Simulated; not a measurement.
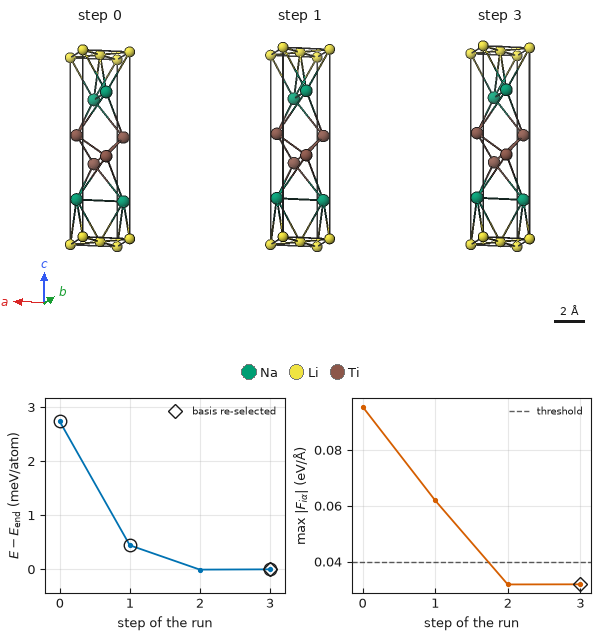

Frames of a relaxation of solid NaLiTi (built on the LiBeAs type) (coarse preliminary run), marked on the history of the run. A ball-and-stick model of the cell of the calculation, seen from a free direction.

Case: LiBeAs type (P4/nmm, No. 129).

The calculation used DFT PBE, scalar-relativistic, plane waves, PAW. (plane-wave cutoff 420 eV; k-point mesh 6 × 6 × 2; occupations gaussian; smearing width 0.1 eV; no spin polarisation; cell and atoms relaxed; force threshold 0.04 eV/Å; at most 70 steps)

Q: What happens along the run?

A: The energy falls by 2.7 meV per atom in 2 accepted moves (3 points after the start). Largest force component: 0.096 eV/Å at the start, 0.032 eV/Å at the end. The pressure goes from −0.03 to 0.13 GPa. The SCF was repeated once at an unchanged geometry on a basis and grid sized afresh for the cell, which shifted the energy by less than 0.05 meV per atom at most. The largest moves relative to the cell, 0.062 Å, are those of Na atoms. By element the largest moves are Na 0.062 Å, Ti 0.001 Å. Li stays in place. Cell: a = b 3.245 → 3.209 Å (−1.1 %), c 12.696 → 12.973 Å (+2.2 %). Volume −0.1 %. Some distances before and after: Li–Na 3.233 → 3.332 Å, Na–Na 3.245 → 3.209 Å, Li–Li 2.295 → 2.269 Å, Na–Ti 3.579 → 3.562 Å. The space group stays P4/nmm (No. 129). Cost: 22 s on 1 thread of Arm Neoverse V1, with other jobs on the host, peak memory 0.41 GiB. From step 0 to 1: Na atoms move most (0.05 Å), volume +0.2 %, energy −2.3 meV per atom. From step 1 to 3: volume −0.3 %, energy −0.4 meV per atom.

```json
{"step": "0", "E − E(0), meV/atom": "0.00", "largest force component, eV/Å": "0.0955", "pressure, GPa": "-0.03", "volume, Å³/atom": "22.285", "note": ""}
{"step": "1", "E − E(0), meV/atom": "-2.29", "largest force component, eV/Å": "0.0620", "pressure, GPa": "-0.11", "volume, Å³/atom": "22.336", "note": ""}
{"step": "2", "E − E(0), meV/atom": "-2.74", "largest force component, eV/Å": "0.0319", "pressure, GPa": "0.13", "volume, Å³/atom": "22.273", "note": ""}
{"step": "3", "E − E(0), meV/atom": "-2.74", "largest force component, eV/Å": "0.0319", "pressure, GPa": "0.13", "volume, Å³/atom": "22.273", "note": "same geometry, new basis"}
```
